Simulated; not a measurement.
## Run report: AlRu, single-point calculation

The run: single-point calculation of AlRu (slab, 2 atoms in the cell). Method and program: DFT, PBE, all-electron LAPW, non-relativistic, no spin polarisation.

It belongs to a series of runs on one base structure; here: no relativity, LAPW. Figures and captions count atoms from 1; the log counts them from 0 in places.

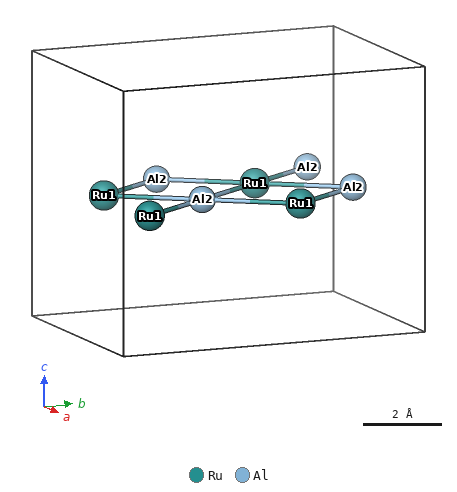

*The structure as given in the input (ball-and-stick view of the 2 × 2 repeat of the cell, with the vacuum cut short, seen slightly off an axis; atoms are numbered from 1 in the order of the input).*

Near neighbours in the crystal (not all of them lie inside the picture): Ru has 4 Al at 2.60 Å; Al has 4 Ru at 2.60 Å.

Input:
```yaml
crystal:
  lattice:
    - [3.0043569641, 0.0, 0.0]
    - [0.0, 4.2488023649, 0.0]
    - [0.0, 0.0, 16.0]
  atoms:
    - { symbol: Ru, position: [0.75, 0.25, 0.5] }
    - { symbol: Al, position: [0.25, 0.75, 0.5] }
kpoints:
  mp_grid: { grid: [12, 9, 1] }
scf:
  occupations: { method: fermi_dirac, width: 0.1 }
hamiltonian:
  xc: pbe
  pseudopotentials:
    kind: all_electron
    lapw: { basis_error: 0.001 }
    relativity: none
output:
  forces: true
  stress: true
  eigenvalues: true
efield:
  axis: 3
  amplitude: 0
  dipole_correction: true
```

Launch command:
```bash
dft run input.yaml --threads 1 --pin off --max-ram 3584MiB --backend cpu --events-out ev --progress --plain --runs-dir out
```

Output:
```
LAPW: plane waves up to 7.913 Å⁻¹, error target 1.0e-3 eV per atom; Al in spheres of 1.172 Å, 11 of its electrons in bands, Dirac shells []; Ru in spheres of 1.430 Å, 26 of its electrons in bands, Dirac shells [] (how accurate: hamiltonian.pseudopotentials.lapw.basis_error, Limitations)
Engine: dft, x86_64-unknown-linux-gnu
Pseudopotentials: kind: all_electron
Pseudopotential: Ru, LAPW, valence charge 26, lapw/all_electron/none/Ru, Schrödinger's equation, point nucleus
Pseudopotential: Al, LAPW, valence charge 11, lapw/all_electron/none/Al, Schrödinger's equation, point nucleus
Functional definition: PBE
  parameter kappa = 0.804
  parameter beta = 0.06672455060314922
  exchange = pbe_x(kappa = kappa, mu = beta*pi^2/3)
  correlation = pbe_c(beta = beta)
Crystal: 2 atoms, lattice volume = 204.239 Å³
Basis set: ecut = 238.5664279933375 eV, 1725 PW (Γ), exchange–correlation at level 2
Bands: 23, of which v1, the nominal top of the filled ones, is band 19 counted from 1 (18 counted from 0)
Symmetry: 4 space group operations
k-points: 35 of 108
Non-local potential: Ru, projectors of the file, none
Non-local potential: Al, projectors of the file, none
Initial density: superposition of atomic densities (neutral atoms: chi_scale 0, normalization atom)
Initial wavefunctions: plane waves of lowest kinetic energy (no species holds an atomic orbital)
Functional: x = pbe(κ = 0.804, μ = 0.2195149727645171), c = pbe(β = 0.06672455060314922)
iter 1 solved again at ethr=3.42e-3 eV; its pass at ethr=1.00e-1 eV (dr2=1.27e0 eV) is discarded
SCF iter   1: F=—  HF=-127506.914467 eV  |F-HF|=—  |Δ(HF+E_count)|=         —  Δρ=1.69e-2  dr2=1.27e0  ethr=3.42e-3  p=0.000 e·Å  D=1.25e-14 V/Å  ΔV_dip=-0.00 eV  dr2_dipole=5.43e-12  V_vac-E_F(+/−)=6.58/6.58 eV  ⟨swp⟩=2.7  Hψ=5014  notcnv=0
efield: sawtooth ramp at fractional position 0.9500 (placed from the atoms, in the widest stretch of the axis that holds none; the zero of the levels goes with the place), width 0.1000; the density the first Hamiltonian is built on has a dipole p = 0.000 e·Å; the dipole correction subtracts the counter field D = 3.46e-14 V/Å, which shifts the + side's vacuum level by -0.00 eV against the − side's; the planar-averaged density in the ramp window peaks in size at 4.3e-6 e/Å³
preconditioner: auto → LDOS  [metal: Δε(μ)=0.033 eV  Ē_g=5.470 eV  σ=0.100 eV  W_gap=0.08  n_scr=24 (ndim 8)  ℏωp=8.6 eV  f_vac=0.711  D(μ)=3.21/eV (n_scr^D=18)  β→1.0]
SCF iter   2: F=—  HF=-127506.468031 eV  |F-HF|=—  |Δ(HF+E_count)|=   4.46e-1  Δρ=1.08e-2  dr2=2.27e-1  ethr=3.42e-3  p=-0.000 e·Å  D=-6.75e-6 V/Å  ΔV_dip=0.00 eV  dr2_dipole=8.05e-10  V_vac-E_F(+/−)=5.25/5.25 eV  ⟨swp⟩=3.3  Hψ=2529  notcnv=0  defer=1
SCF iter   3: F=—  HF=-127506.411252 eV  |F-HF|=—  |Δ(HF+E_count)|=   5.68e-2  Δρ=3.54e-3  dr2=5.58e-2  ethr=6.12e-4  p=-0.000 e·Å  D=-3.95e-7 V/Å  ΔV_dip=0.00 eV  dr2_dipole=1.42e-11  V_vac-E_F(+/−)=5.38/5.38 eV  ⟨swp⟩=3.0  Hψ=2552  notcnv=0
iter 4 solved again at ethr=1.38e-5 eV; its pass at ethr=1.51e-4 eV (dr2=5.11e-3 eV) is discarded
SCF iter   4: F=—  HF=-127506.388269 eV  |F-HF|=—  |Δ(HF+E_count)|=         —  Δρ=1.11e-3  dr2=5.02e-3  ethr=1.38e-5  p=-0.000 e·Å  D=-1.07e-6 V/Å  ΔV_dip=0.00 eV  dr2_dipole=6.08e-12  V_vac-E_F(+/−)=5.18/5.18 eV  ⟨swp⟩=2.0  Hψ=4005  notcnv=0
the basis was enlarged: its passes take 382.9 KiB over the memory plan, 1 of 1 planned eigensolver slots
SCF iter   5: F=—  HF=-127506.387447 eV  |F-HF|=—  |Δ(HF+E_count)|=   8.22e-4  Δρ=3.23e-4  dr2=4.81e-4  ethr=1.36e-5  p=-0.000 e·Å  D=-5.78e-7 V/Å  ΔV_dip=0.00 eV  dr2_dipole=2.86e-12  V_vac-E_F(+/−)=5.10/5.10 eV  ⟨swp⟩=3.0  Hψ=2439  notcnv=0
SCF iter   6: F=—  HF=-127506.387626 eV  |F-HF|=—  |Δ(HF+E_count)|=   1.79e-4  Δρ=1.17e-4  dr2=4.60e-5  ethr=1.30e-6  p=-0.000 e·Å  D=-1.22e-7 V/Å  ΔV_dip=0.00 eV  dr2_dipole=1.90e-16  V_vac-E_F(+/−)=5.06/5.06 eV  ⟨swp⟩=3.0  Hψ=2449  notcnv=0
SCF iter   7: F=—  HF=-127506.387643 eV  |F-HF|=—  |Δ(HF+E_count)|=   1.68e-5  Δρ=3.53e-5  dr2=4.92e-6  ethr=1.24e-7  p=-0.000 e·Å  D=-4.86e-8 V/Å  ΔV_dip=0.00 eV  dr2_dipole=1.27e-13  V_vac-E_F(+/−)=5.04/5.04 eV  ⟨swp⟩=3.0  Hψ=2455  notcnv=0
SCF iter   8: F=—  HF=-127506.387641 eV  |F-HF|=—  |Δ(HF+E_count)|=   2.19e-6  Δρ=8.89e-6  dr2=2.94e-7  ethr=1.33e-8  p=-0.000 e·Å  D=-2.60e-9 V/Å  ΔV_dip=0.00 eV  dr2_dipole=9.22e-18  V_vac-E_F(+/−)=5.04/5.04 eV  ⟨swp⟩=3.0  Hψ=2434  notcnv=0
SCF iter   9: F=-127506.387641 eV  HF=-127506.387641 eV  |F-HF|=2.88e-8  |Δ(HF+E_count)|=   1.88e-7  Δρ=2.08e-6  dr2=1.06e-8  ethr=7.95e-10  p=0.000 e·Å  D=2.71e-10 V/Å  ΔV_dip=-0.00 eV  dr2_dipole=4.12e-16  V_vac-E_F(+/−)=5.04/5.04 eV  ⟨swp⟩=3.0  Hψ=2489  notcnv=0
SCF 1 converged in 9 iterations: F = -127506.387641 eV  dr2 = 1.06e-8
SCF converged after 9 iterations
Free energy (F): -127506.387641 eV
Harris-Foulkes:  -127506.387641 eV  (|F-HF|=2.88e-8)
Internal energy: -127506.249412 eV  (E = F + TS)
E sigma→0 (E₀):  -127506.318527 eV
Entropy (-TS):   -0.138228 eV (-69.114 meV/atom)
Fermi energy:    -1.853364 eV
Dipole field:    D = 0.000000 V/Å  (p = 0.000000 e·Å, saw-weighted, corrected)
Work function:   Φ+ = 5.0399 eV   Φ− = 5.0399 eV
Levels:          The Fermi level and band energies are counted from a zero that moves with the ramp; work functions are not
--- Per-component energies (eV) ---
  E_band       = -3767.425807
  E_kinetic    = 127430.543272
  E_xc         = -4065.910789
  E_efield     = 0.000000  (sawtooth field / dipole correction)
  E_electrostatic = -250870.881895  (all electrons and nuclei)
  E_smearing   = -0.138228  (= −TS)
  E_closure    = 0.000000  (closes the sum)
  E_atoms      = -127496.023585  (free atoms, spherical and without spin; not in F)
  Σ components = -127506.387641   (vs F -127506.387641, Δ=0.00e0)
  Basis errors (estimates in eV, not in F): energy 4.7e-4 per atom: plane waves 4.3e-4 (2.6e-4 summed), levels above the bands 4.6e-26, relativity 0.0e0, radial functions 4.3e-5, core shells 1.8e-7; eigenvalues (radial functions only) 2.1e-6; not estimated: angular momenta, meshes, grids; target (lapw.basis_error) 1.0e-3; muffin-tin radii Al 1.172 Å, Ru 1.430 Å
--- Forces (eV/Å), atoms counted from 1 ---
  atom   1  Ru     0.00000000     0.00000000    -0.00000001
  atom   2  Al     0.00000000     0.00000000     0.00000001
  max |Σ_I F_I| component: 3.83e-9 eV/Å
--- Stress (GPa, compression-positive) ---
       -3.290568       0.000000       0.000000
        0.000000      -3.578393       0.000000
        0.000000       0.000000       0.000294
  P = ⅓ Tr σ = -2.2896 GPa (-22.896 kbar)
--- Band table (eV; the first three rows and the last of 35) ---
  k-point 0: bands = ["-273.9152", "-273.8861", "-273.8337", "-273.7353", "-273.7187", "-103.9575", "-68.0686", "-65.9832", "-65.8892", "-65.8679", "-41.8899", "-41.8132", "-41.7048", "-8.0029", "-4.0907", "-2.4760", "-2.3488", "-1.9607", "-1.8572", "-1.4262", "0.1693", "2.6277", "3.2160"]
  k-point 1: bands = ["-273.9152", "-273.8861", "-273.8337", "-273.7353", "-273.7187", "-103.9575", "-68.0688", "-65.9832", "-65.8892", "-65.8677", "-41.8899", "-41.8132", "-41.7055", "-7.8850", "-4.1060", "-2.7532", "-2.3366", "-1.9832", "-1.4725", "-1.4237", "-0.3164", "2.7184", "3.3220"]
  k-point 2: bands = ["-273.9152", "-273.8861", "-273.8337", "-273.7353", "-273.7187", "-103.9575", "-68.0691", "-65.9832", "-65.8892", "-65.8673", "-41.8900", "-41.8131", "-41.7072", "-7.5424", "-4.1866", "-3.1073", "-2.3259", "-2.0388", "-1.4174", "-1.2585", "-0.7929", "2.9793", "3.6127"]
  k-point 34: bands = ["-273.9152", "-273.8861", "-273.8337", "-273.7353", "-273.7187", "-103.9571", "-68.0486", "-65.9827", "-65.8954", "-65.8673", "-42.0905", "-41.7941", "-41.6864", "-5.7863", "-3.2253", "-2.7946", "-2.4021", "-1.9152", "-1.3415", "-0.7886", "1.8645", "2.3723", "3.4516"]
```

Results in brief:

```csv
quantity,value
outcome,converged
electrons in bands (core shells apart),37
free energy,−127506.3876 eV
Fermi energy,−1.853 eV
largest force (length of the vector),under 0.001 eV/Å
hardware,"1 thread of Intel Xeon (Sapphire Rapids), 32 GiB of memory available, shared host"
wall time,45 s
peak memory,0.89 GiB
```
